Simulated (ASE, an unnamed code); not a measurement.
# Settings and their price: TiO2(101) slab with HCOO (112 atoms)

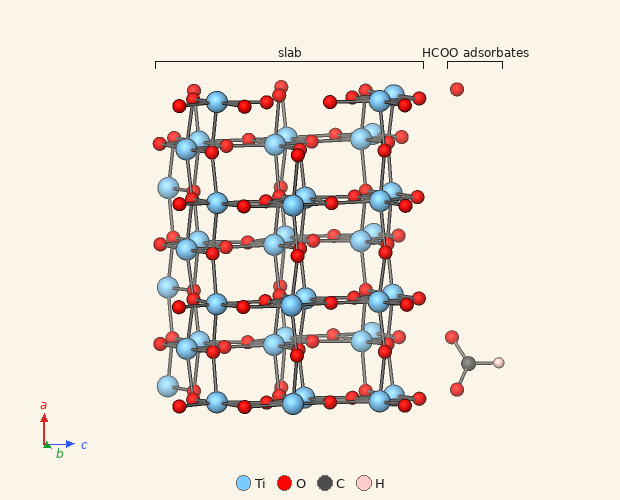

The cell (titanium blue, oxygen red, carbon dark grey, hydrogen pink). Bonds to atoms that aren't drawn are left out. Some periodic images of atoms are drawn too.

The cell holds 112 atoms: 36 Ti, 74 O, 1 C and 1 H. Cell: a = 11.355 Å, b = 10.239 Å, c = 25.026 Å, α = 90.0°, β = 90.0°, γ = 90.0°. It derives from TiO2 (anatase). Anatase TiO2 (cell 3.785, 3.785, 9.514, 90, 90, 90), (101) slab of 3 repeat layers, 3 x 1 surface cells, 12 Å of vacuum; atoms within 3.17 Å of the bottom held; 1 HCOO on bridge sites; displaced by a Gaussian of 0.03 Å. Regions: slab, 108 atoms (36 Ti and 72 O); HCOO adsorbates, 4 atoms (1 C, 2 O and 1 H). Vacuum lies along c.

Geometry: as built.

Reference run: Kohn-Sham DFT, PBE+D3(BJ), PAW (set soft_2), plane waves (unnamed code), cutoff 420 eV, Γ point, gaussian smearing of 0.05 eV.

```
r.m.s. force component : 1.181 eV/Å
SCF cycles             : 56
time                   : 1.7 min on 4 threads of Intel Xeon Platinum 8559C (Emerald Rapids), shared host
```

**Question.** The same geometry is run again with each of these changes. How far do the results move, and how long does each run take?
- support functions medium
- cutoff 600 eV
- k-mesh 2×2×1
- dispersion off
- functional PBEsol+D3(BJ)
- cutoff 250 eV
- functional r2SCAN+D3(BJ) (500 eV)
- spin polarised

Each row is set against the plane-wave reference (Kohn-Sham DFT, PBE+D3(BJ), PAW (set soft_2), plane waves; r.m.s. force component 1.18 eV/Å). Energies are set beside the reference only for runs with its functional, potentials and electron count. Times are for 4 threads of Intel Xeon Platinum 8559C (Emerald Rapids), shared host. The reference's time includes grids, which some other runs skip.

```tsv
run	Δ force, r.m.s. (meV/Å)	share of r.m.s. force (%)	Δ energy (meV/atom)	cycles	time	host memory (GiB)
reference	-	-	-	56	1.7 min	4.3
support functions medium	1.32	0.112	-5.52	24	4.6 min	7.3
cutoff 600 eV	0.982	0.0832	-4.43	58	2.7 min	6.7
k-mesh 2×2×1	25.2	2.13	2.11	58	7.2 min	9.7
dispersion off	33.4	2.83	-	56	94 s	4.3
functional PBEsol+D3(BJ)	101	8.58	-	64	1.7 min	4.3
cutoff 250 eV	163	13.8	1499	65	56 s	2.2
functional r2SCAN+D3(BJ) (500 eV)	113	9.58	-	63	4.7 min	8.6
spin polarised	48.6	4.11	-2.15	25	2.1 min	7.7
```

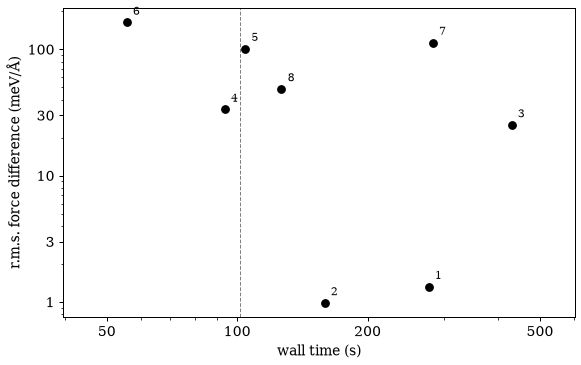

Force difference from the reference against wall time; the dashed line marks the reference's time. Points: 1 support functions medium; 2 cutoff 600 eV; 3 k-mesh 2×2×1; 4 dispersion off; 5 functional PBEsol+D3(BJ); 6 cutoff 250 eV; 7 functional r2SCAN+D3(BJ) (500 eV); 8 spin polarised.

Among the changes of functional, dispersion, potentials or spin set against this reference, functional r2SCAN+D3(BJ) (500 eV) moves the forces most, by 113 meV/Å r.m.s. (9.6 %). Among numerical settings the force difference runs from 0.98 meV/Å (cutoff 600 eV) to 163 meV/Å (cutoff 250 eV). The tighter setting k-mesh 2×2×1 moves forces by 2.1 %, so the reference isn't converged in that respect. At 112 atoms the run with support functions medium takes roughly 2.7 times the time of plane waves (whose run also made extra analyses, so the like-for-like ratio is larger), in 24 SCF cycles against 56. In energy the support functions at preset levels lie below plane waves at 420 eV. Their grid holds more waves than that cutoff, so part of the difference is likely the reference's own basis error. The main run has no spin polarisation, so moments on Ti can't form in it, and no Hubbard term. The electron count is odd and the run has no spin polarisation, so levels at the top are partly filled by construction.

[Logs are printed without paths, hosts, clocks, repeated set-up lines and the standing remarks that a program may print on its own settings, such as how far it seeks lower states.]

[Hosts, paths, dates, database ids (printed as entryN), source tags and the programs' standing remarks are cut or masked in the printed files.]
